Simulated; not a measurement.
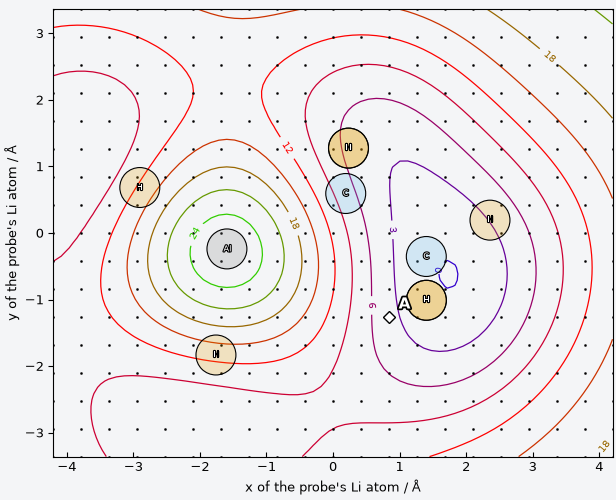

C₂H₇Al (SMILES C[CH2][AlH2]) with the probe Li+. 
- The probe is moved over a plane parallel to the molecule's main plane, 3.38 Å above it.
- First axis: x of the probe's Li atom. Second axis: y of the probe's Li atom.
- Nothing is relaxed (molecule and probe rigid).
- Grid: 21 × 17 points.
- Points are written as (first, second).
- All energies are given in kJ/mol relative to the lowest grid point.
- All numbers below come from an electronic-structure code, RKS PBE-D4/def2-TZVP.

Drawn: contour lines labelled in kJ/mol, dots at the grid points, labelled circles for the molecule's atoms, projected on the plane, the point A. Between grid points the surface is interpolated.

Is A at rest? If not, where is it pushed?

Answer. A, at (0.84 Å, −1.26 Å), is not a stationary point. The computed force is 0.073 eV/Å in the plane, pointing right in the picture (components 0.072 and 0.012 eV/Å).

The run behind this (11 atoms in its input) took 29 min (wall time) on one thread of Arm Neoverse V2. Command: `dft run input.yaml --threads 1 --pin off --max-ram 2560MiB --backend cpu --events-out ev --progress --plain --runs-dir out`. The host was shared, and the program was a development build.
